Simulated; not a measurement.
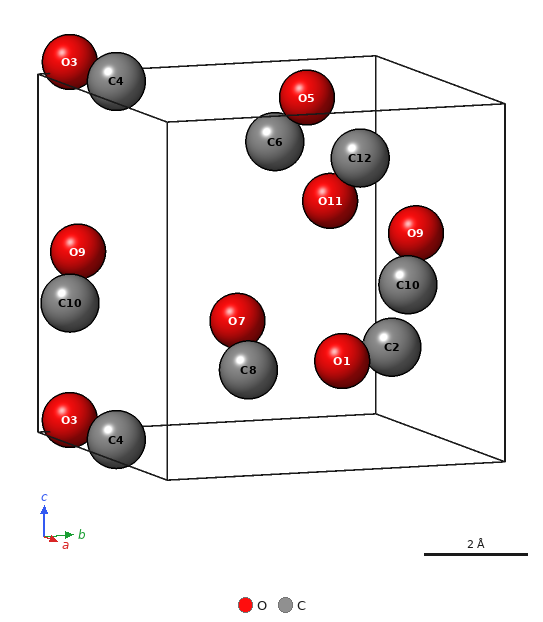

**Figure 1.** The input geometry (spheres-only view of the cell of the calculation, seen slightly off an axis; atoms are numbered from 1 in the order of the input).

## CO: molecular dynamics (part 1 of 2)

System: CO (disordered cell, 12 atoms in the cell).
Method: DFT PBE-D3(BJ), scalar-relativistic, plane waves, PAW, no spin polarisation.

It belongs to a series of runs on one base structure; here: dynamics from the start. Figures and captions count atoms from 1; the log counts them from 0 in places.

**The input**
```yaml
crystal:
  lattice:
    - [7.03385, 0.0, 0.0]
    - [0.0, 7.03385, 0.0]
    - [0.0, 0.0, 7.03385]
  atoms:
    - { symbol: O, position: [0.94052205, 0.54097462, 0.29699299] }
    - { symbol: C, position: [0.91376885, 0.69816477, 0.32406652] }
    - { symbol: O, position: [-0.0252873, 0.10381366, 0.02531628] }
    - { symbol: C, position: [0.10299848, 0.19244137, -0.01656842] }
    - { symbol: O, position: [0.23236124, 0.70726568, 0.92959451] }
    - { symbol: C, position: [0.16348184, 0.63844692, 0.80070717] }
    - { symbol: O, position: [0.37863027, 0.4456833, 0.33895323] }
    - { symbol: C, position: [0.48340711, 0.43807165, 0.21634023] }
    - { symbol: O, position: [0.25555585, 0.0210444, 0.53762072] }
    - { symbol: C, position: [0.33366977, -0.03275784, 0.40705257] }
    - { symbol: O, position: [0.64153677, 0.61947895, 0.70032183] }
    - { symbol: C, position: [0.72187675, 0.67772341, 0.82768517] }
basis:
  ecutwfc: 420.0
kpoints:
  mp_grid: { grid: [1, 1, 1] }
hamiltonian:
  xc: pbe
  dispersion: d3bj
scf:
  occupations: { method: fermi_dirac, width: 0.02 }
  lower_state_search: "off"
md:
  timestep: 1
  n_steps: 300
  ensemble: nvt_langevin
  temperature: 350.0
  initial_velocities: maxwell_boltzmann
  seed: 516279
  friction: 0.02
```

Machine: 1 thread of Arm Neoverse V1, 24 GiB of memory available, shared host.

Launched with:
```bash
dft run input.yaml --threads 1 --pin off --max-ram 3072MiB --backend cpu --events-out ev --progress --plain --runs-dir out
```

**The program's output**
```
Warning: md: disabling space-group detection — thermal motion breaks the input geometry's symmetry, so no spatial operation reduces the k-mesh or symmetrises the density; time reversal is kept, so that k and −k are solved as one point where they differ and the mesh holds both, and exact exchange and, on two spinor components, a DFT+U term hold to it where the run has them: on two components no moment then forms, and a state that bears one, which a typed moment (crystal.atoms[].spin; refused beside efield: under a hybrid functional) reaches, can lie lower, under hf by electronvolts; crystal.symmetry.detect: false (a key that needs symmetry detection or time reversal refuses this as the deck is read) with time_reversal: false beside it drops time reversal too
Engine: dft, aarch64-unknown-linux-gnu
Pseudopotentials: kind: paw
Pseudopotential: O, paw, valence charge 6, recommended cutoff 420 eV (normal), O.paw
Pseudopotential: C, paw, valence charge 4, recommended cutoff 420 eV (normal), C.paw
Functional definition: PBE
  parameter kappa = 0.804
  parameter beta = 0.06672455060314922
  exchange = pbe_x(kappa = kappa, mu = beta*pi^2/3)
  correlation = pbe_c(beta = beta)
Crystal: 12 atoms, lattice volume = 348.000 Å³
Basis set: ecut = 420 eV, 6859 PW (Γ), exchange–correlation on 96×96×96 points (8 copies of the dense FFT grid, shifted against one another)
Bands: 42, of which v1, the nominal top of the filled ones, is band 30 counted from 1 (29 counted from 0)
Symmetry: 1 space group operations
k-points: 1
Non-local potential: O, projectors of the file, l = 0: 2, l = 1: 2, l = 2: 1
Non-local potential: C, projectors of the file, l = 0: 2, l = 1: 2, l = 2: 1
PAW form: soft (Blöchl's): semilocal exchange-correlation on the pseudo side does not see the compensation charge
PAW one-centre angular grid: O, 110 points (default); XC on 64 Gauss nodes
PAW one-centre angular grid: C, 110 points (default); XC on 64 Gauss nodes
Initial density: superposition of atomic densities (neutral atoms: chi_scale 0, normalization atom), corrected by the library's trained network
Initial wavefunctions: pseudopotential atomic-orbital guess
Functional: x = pbe(κ = 0.804, μ = 0.2195149727645171), c = pbe(β = 0.06672455060314922)
SCF iter   1: F=—  HF=-4900.275360 eV  |F-HF|=—  |Δ(HF+E_count)|=         —  Δρ=7.55e-3  dr2=1.44e-1  ethr=1.77e-3  ⟨swp⟩=9.0  Hψ=194  notcnv=0
preconditioner: auto → Resta (q_TF=auto, 2.035 Å⁻¹)  ε∞=3.1  [insulator: Δε(μ)=6.063 eV  Ē_g=9.612 eV  σ=0.020 eV  W_gap=1.00  n_scr=56 (ndim 8)  ℏωp=13.8 eV  f_vac=0.362  D(μ)=0.00/eV (n_scr^D=0)  ε∞_Penn≈3.1]
SCF iter   2: F=—  HF=-4900.271086 eV  |F-HF|=—  |Δ(HF+E_count)|=   4.27e-3  Δρ=3.87e-3  dr2=3.88e-2  ethr=2.41e-4  ⟨swp⟩=2.0  Hψ=89  notcnv=0  defer=3
SCF iter   3: F=—  HF=-4900.268168 eV  |F-HF|=—  |Δ(HF+E_count)|=   2.92e-3  Δρ=1.69e-3  dr2=6.87e-3  ethr=6.46e-5  ⟨swp⟩=2.0  Hψ=69  notcnv=0  defer=3
SCF iter   4: F=—  HF=-4900.270219 eV  |F-HF|=—  |Δ(HF+E_count)|=   2.05e-3  Δρ=3.51e-4  dr2=5.18e-4  ethr=1.14e-5  ⟨swp⟩=2.0  Hψ=72  notcnv=0  defer=3
SCF iter   5: F=—  HF=-4900.270266 eV  |F-HF|=—  |Δ(HF+E_count)|=   4.71e-5  Δρ=1.31e-4  dr2=9.43e-5  ethr=8.64e-7  ⟨swp⟩=3.0  Hψ=69  notcnv=0  defer=3
SCF iter   6: F=—  HF=-4900.270128 eV  |F-HF|=—  |Δ(HF+E_count)|=   1.38e-4  Δρ=1.62e-4  dr2=8.93e-5  ethr=1.57e-7  ⟨swp⟩=2.0  Hψ=67  notcnv=0  defer=3
SCF iter   7: F=—  HF=-4900.270117 eV  |F-HF|=—  |Δ(HF+E_count)|=   1.08e-5  Δρ=2.64e-5  dr2=2.71e-6  ethr=1.49e-7  ⟨swp⟩=2.0  Hψ=62  notcnv=0  defer=3
SCF iter   8: F=—  HF=-4900.270100 eV  |F-HF|=—  |Δ(HF+E_count)|=   1.67e-5  Δρ=1.22e-5  dr2=3.77e-7  ethr=4.51e-9  ⟨swp⟩=2.0  Hψ=66  notcnv=0  defer=3
SCF iter   9: F=—  HF=-4900.270100 eV  |F-HF|=—  |Δ(HF+E_count)|=   1.21e-7  Δρ=5.79e-6  dr2=9.37e-8  ethr=6.28e-10  ⟨swp⟩=2.0  Hψ=67  notcnv=0  defer=3
SCF iter  10: F=—  HF=-4900.270100 eV  |F-HF|=—  |Δ(HF+E_count)|=   1.40e-8  Δρ=4.24e-6  dr2=5.79e-8  ethr=1.56e-10  ⟨swp⟩=2.0  Hψ=66  notcnv=0  defer=3
SCF iter  11: F=-4900.270100 eV  HF=-4900.270100 eV  |F-HF|=1.55e-9  |Δ(HF+E_count)|=   1.15e-8  Δρ=8.46e-7  dr2=3.02e-9  ethr=2.00e-11  ⟨swp⟩=3.0  Hψ=146  notcnv=0
SCF 1 converged in 11 iterations: F = -4900.270100 eV  dr2 = 3.02e-9
  greatest PAW one-centre occupation: 0.896 electrons in one spin orbital (limit 2), on the O atom at site 2 (counted from 0), in its partial waves of l = 0
md step     0: t =     0.00 fs  T =   320.8 K  F+E_penalty+E_count = -4900.27010015 eV  E_kin = 0.497651 eV  (11 SCF iters)
Initial density: handed on by an earlier stage of this run
Initial wavefunctions: those handed on with the density
iter 1 solved again at ethr=1.79e-5 eV; its pass at ethr=3.10e-3 eV (dr2=1.07e-2 eV) is discarded
SCF iter   1: F=—  HF=-4900.258464 eV  |F-HF|=—  |Δ(HF+E_count)|=         —  Δρ=2.36e-3  dr2=1.06e-2  ethr=1.79e-5  ⟨swp⟩=2.0  Hψ=204  notcnv=0
preconditioner: auto → Resta (q_TF=auto, 2.035 Å⁻¹)  ε∞=3.1  [insulator: Δε(μ)=6.104 eV  Ē_g=9.625 eV  σ=0.020 eV  W_gap=1.00  n_scr=56 (ndim 8)  ℏωp=13.8 eV  f_vac=0.362  D(μ)=0.00/eV (n_scr^D=0)  ε∞_Penn≈3.1  vacuum switching on, ρ_ref=6.7e-3 e/Å³]
SCF iter   2: F=—  HF=-4900.255554 eV  |F-HF|=—  |Δ(HF+E_count)|=   2.91e-3  Δρ=9.55e-4  dr2=1.37e-3  ethr=1.77e-5  ⟨swp⟩=3.0  Hψ=80  notcnv=0
SCF iter   3: F=—  HF=-4900.255297 eV  |F-HF|=—  |Δ(HF+E_count)|=   2.58e-4  Δρ=2.03e-4  dr2=8.57e-5  ethr=2.29e-6  ⟨swp⟩=2.0  Hψ=67  notcnv=0
SCF iter   4: F=—  HF=-4900.255167 eV  |F-HF|=—  |Δ(HF+E_count)|=   1.30e-4  Δρ=1.25e-4  dr2=4.20e-5  ethr=1.43e-7  ⟨swp⟩=2.0  Hψ=71  notcnv=0
SCF iter   5: F=—  HF=-4900.255143 eV  |F-HF|=—  |Δ(HF+E_count)|=   2.38e-5  Δρ=1.22e-5  dr2=5.11e-7  ethr=7.01e-8  ⟨swp⟩=2.0  Hψ=60  notcnv=0
SCF iter   6: F=—  HF=-4900.255151 eV  |F-HF|=—  |Δ(HF+E_count)|=   8.42e-6  Δρ=8.14e-6  dr2=1.84e-7  ethr=8.51e-10  ⟨swp⟩=2.0  Hψ=70  notcnv=0
SCF iter   7: F=—  HF=-4900.255151 eV  |F-HF|=—  |Δ(HF+E_count)|=   8.57e-9  Δρ=4.02e-6  dr2=4.36e-8  ethr=3.07e-10  ⟨swp⟩=2.0  Hψ=68  notcnv=0
SCF iter   8: F=-4900.255151 eV  HF=-4900.255151 eV  |F-HF|=8.73e-11  |Δ(HF+E_count)|=   3.27e-9  Δρ=1.05e-6  dr2=2.16e-9  ethr=2.00e-11  ⟨swp⟩=4.0  Hψ=135  notcnv=0
SCF 2 converged in 8 iterations: F = -4900.255151 eV  dr2 = 2.16e-9
md step     1: t =     1.00 fs  T =   314.8 K  F+E_penalty+E_count = -4900.25515118 eV  E_kin = 0.488345 eV  (8 SCF iters)
[... from here on the SCF iterations and repeated set-up lines of each step are left out, up to the last step ...]
md step     2: t =     2.00 fs  T =   284.0 K  F+E_penalty+E_count = -4900.22335335 eV  E_kin = 0.440559 eV  (8 SCF iters)
md step     3: t =     3.00 fs  T =   314.0 K  F+E_penalty+E_count = -4900.19258363 eV  E_kin = 0.487066 eV  (8 SCF iters)
md step     4: t =     4.00 fs  T =   279.8 K  F+E_penalty+E_count = -4900.18004610 eV  E_kin = 0.434010 eV  (8 SCF iters)
md step     5: t =     5.00 fs  T =   299.2 K  F+E_penalty+E_count = -4900.19463361 eV  E_kin = 0.464020 eV  (6 SCF iters)
md step     6: t =     6.00 fs  T =   345.1 K  F+E_penalty+E_count = -4900.22606694 eV  E_kin = 0.535322 eV  (6 SCF iters)
md step     7: t =     7.00 fs  T =   371.3 K  F+E_penalty+E_count = -4900.25137341 eV  E_kin = 0.575996 eV  (7 SCF iters)
md step     8: t =     8.00 fs  T =   354.3 K  F+E_penalty+E_count = -4900.24861871 eV  E_kin = 0.549592 eV  (6 SCF iters)
md step     9: t =     9.00 fs  T =   341.9 K  F+E_penalty+E_count = -4900.21434038 eV  E_kin = 0.530300 eV  (7 SCF iters)
md step    10: t =    10.00 fs  T =   346.9 K  F+E_penalty+E_count = -4900.15996903 eV  E_kin = 0.538137 eV  (8 SCF iters)
md step    11: t =    11.00 fs  T =   319.6 K  F+E_penalty+E_count = -4900.12960532 eV  E_kin = 0.495743 eV  (7 SCF iters)
md step    12: t =    12.00 fs  T =   326.8 K  F+E_penalty+E_count = -4900.15125064 eV  E_kin = 0.506845 eV  (7 SCF iters)
md step    13: t =    13.00 fs  T =   366.2 K  F+E_penalty+E_count = -4900.19883020 eV  E_kin = 0.568066 eV  (6 SCF iters)
md step    14: t =    14.00 fs  T =   381.6 K  F+E_penalty+E_count = -4900.23688643 eV  E_kin = 0.591933 eV  (7 SCF iters)
md step    15: t =    15.00 fs  T =   366.0 K  F+E_penalty+E_count = -4900.24135017 eV  E_kin = 0.567715 eV  (7 SCF iters)
md step    16: t =    16.00 fs  T =   336.3 K  F+E_penalty+E_count = -4900.21918425 eV  E_kin = 0.521718 eV  (6 SCF iters)
md step    17: t =    17.00 fs  T =   340.4 K  F+E_penalty+E_count = -4900.18385133 eV  E_kin = 0.528031 eV  (7 SCF iters)
md step    18: t =    18.00 fs  T =   309.8 K  F+E_penalty+E_count = -4900.15597086 eV  E_kin = 0.480539 eV  (7 SCF iters)
md step    19: t =    19.00 fs  T =   312.3 K  F+E_penalty+E_count = -4900.15453508 eV  E_kin = 0.484381 eV  (7 SCF iters)
md step    20: t =    20.00 fs  T =   354.9 K  F+E_penalty+E_count = -4900.17288548 eV  E_kin = 0.550496 eV  (8 SCF iters)
md step    21: t =    21.00 fs  T =   377.3 K  F+E_penalty+E_count = -4900.19872926 eV  E_kin = 0.585262 eV  (6 SCF iters)
md step    22: t =    22.00 fs  T =   430.3 K  F+E_penalty+E_count = -4900.22053522 eV  E_kin = 0.667498 eV  (6 SCF iters)
md step    23: t =    23.00 fs  T =   416.4 K  F+E_penalty+E_count = -4900.22499150 eV  E_kin = 0.645950 eV  (7 SCF iters)
md step    24: t =    24.00 fs  T =   396.5 K  F+E_penalty+E_count = -4900.20534425 eV  E_kin = 0.615049 eV  (6 SCF iters)
md step    25: t =    25.00 fs  T =   360.7 K  F+E_penalty+E_count = -4900.16938042 eV  E_kin = 0.559480 eV  (6 SCF iters)
md step    26: t =    26.00 fs  T =   324.3 K  F+E_penalty+E_count = -4900.14637957 eV  E_kin = 0.503050 eV  (7 SCF iters)
md step    27: t =    27.00 fs  T =   367.2 K  F+E_penalty+E_count = -4900.15023762 eV  E_kin = 0.569554 eV  (7 SCF iters)
md step    28: t =    28.00 fs  T =   381.6 K  F+E_penalty+E_count = -4900.16999713 eV  E_kin = 0.591907 eV  (7 SCF iters)
md step    29: t =    29.00 fs  T =   397.1 K  F+E_penalty+E_count = -4900.18831134 eV  E_kin = 0.615892 eV  (7 SCF iters)
md step    30: t =    30.00 fs  T =   397.5 K  F+E_penalty+E_count = -4900.19221455 eV  E_kin = 0.616636 eV  (8 SCF iters)
md step    31: t =    31.00 fs  T =   415.5 K  F+E_penalty+E_count = -4900.18292516 eV  E_kin = 0.644528 eV  (6 SCF iters)
md step    32: t =    32.00 fs  T =   415.0 K  F+E_penalty+E_count = -4900.16466027 eV  E_kin = 0.643651 eV  (7 SCF iters)
md step    33: t =    33.00 fs  T =   425.2 K  F+E_penalty+E_count = -4900.14927804 eV  E_kin = 0.659481 eV  (7 SCF iters)
md step    34: t =    34.00 fs  T =   380.6 K  F+E_penalty+E_count = -4900.14314224 eV  E_kin = 0.590300 eV  (7 SCF iters)
md step    35: t =    35.00 fs  T =   363.1 K  F+E_penalty+E_count = -4900.14470551 eV  E_kin = 0.563229 eV  (6 SCF iters)
md step    36: t =    36.00 fs  T =   394.9 K  F+E_penalty+E_count = -4900.15386069 eV  E_kin = 0.612548 eV  (7 SCF iters)
md step    37: t =    37.00 fs  T =   375.7 K  F+E_penalty+E_count = -4900.16272504 eV  E_kin = 0.582700 eV  (7 SCF iters)
md step    38: t =    38.00 fs  T =   368.9 K  F+E_penalty+E_count = -4900.16030207 eV  E_kin = 0.572152 eV  (6 SCF iters)
md step    39: t =    39.00 fs  T =   400.8 K  F+E_penalty+E_count = -4900.14555009 eV  E_kin = 0.621755 eV  (7 SCF iters)
md step    40: t =    40.00 fs  T =   357.2 K  F+E_penalty+E_count = -4900.12204658 eV  E_kin = 0.553986 eV  (8 SCF iters)
md step    41: t =    41.00 fs  T =   334.1 K  F+E_penalty+E_count = -4900.09546704 eV  E_kin = 0.518274 eV  (7 SCF iters)
md step    42: t =    42.00 fs  T =   315.8 K  F+E_penalty+E_count = -4900.07880263 eV  E_kin = 0.489775 eV  (6 SCF iters)
md step    43: t =    43.00 fs  T =   346.9 K  F+E_penalty+E_count = -4900.08518458 eV  E_kin = 0.538092 eV  (6 SCF iters)
md step    44: t =    44.00 fs  T =   376.4 K  F+E_penalty+E_count = -4900.10765408 eV  E_kin = 0.583916 eV  (7 SCF iters)
md step    45: t =    45.00 fs  T =   366.3 K  F+E_penalty+E_count = -4900.12665239 eV  E_kin = 0.568147 eV  (7 SCF iters)
md step    46: t =    46.00 fs  T =   358.5 K  F+E_penalty+E_count = -4900.13173267 eV  E_kin = 0.556017 eV  (6 SCF iters)
md step    47: t =    47.00 fs  T =   354.1 K  F+E_penalty+E_count = -4900.12247808 eV  E_kin = 0.549228 eV  (6 SCF iters)
md step    48: t =    48.00 fs  T =   322.6 K  F+E_penalty+E_count = -4900.10318179 eV  E_kin = 0.500408 eV  (6 SCF iters)
md step    49: t =    49.00 fs  T =   325.0 K  F+E_penalty+E_count = -4900.08089128 eV  E_kin = 0.504147 eV  (7 SCF iters)
md step    50: t =    50.00 fs  T =   345.9 K  F+E_penalty+E_count = -4900.06163086 eV  E_kin = 0.536586 eV  (8 SCF iters)
md step    51: t =    51.00 fs  T =   343.8 K  F+E_penalty+E_count = -4900.04671570 eV  E_kin = 0.533282 eV  (7 SCF iters)
md step    52: t =    52.00 fs  T =   383.9 K  F+E_penalty+E_count = -4900.04271752 eV  E_kin = 0.595473 eV  (7 SCF iters)
md step    53: t =    53.00 fs  T =   371.6 K  F+E_penalty+E_count = -4900.05471277 eV  E_kin = 0.576429 eV  (6 SCF iters)
md step    54: t =    54.00 fs  T =   354.5 K  F+E_penalty+E_count = -4900.07301052 eV  E_kin = 0.549827 eV  (6 SCF iters)
md step    55: t =    55.00 fs  T =   395.6 K  F+E_penalty+E_count = -4900.08082960 eV  E_kin = 0.613578 eV  (7 SCF iters)
md step    56: t =    56.00 fs  T =   390.0 K  F+E_penalty+E_count = -4900.06784456 eV  E_kin = 0.604917 eV  (7 SCF iters)
md step    57: t =    57.00 fs  T =   384.5 K  F+E_penalty+E_count = -4900.03992712 eV  E_kin = 0.596435 eV  (6 SCF iters)
md step    58: t =    58.00 fs  T =   359.0 K  F+E_penalty+E_count = -4900.01031987 eV  E_kin = 0.556811 eV  (6 SCF iters)
md step    59: t =    59.00 fs  T =   349.4 K  F+E_penalty+E_count = -4899.99511424 eV  E_kin = 0.541918 eV  (7 SCF iters)
md step    60: t =    60.00 fs  T =   381.7 K  F+E_penalty+E_count = -4899.99872953 eV  E_kin = 0.591997 eV  (8 SCF iters)
md step    61: t =    61.00 fs  T =   409.0 K  F+E_penalty+E_count = -4900.01362250 eV  E_kin = 0.634485 eV  (7 SCF iters)
```

Run time: the PBE-D3(BJ) dynamics run behind this (12 atoms in its input) needed 7.2 min on one thread of Arm Neoverse V1. The machine was shared, and the program was a development build.
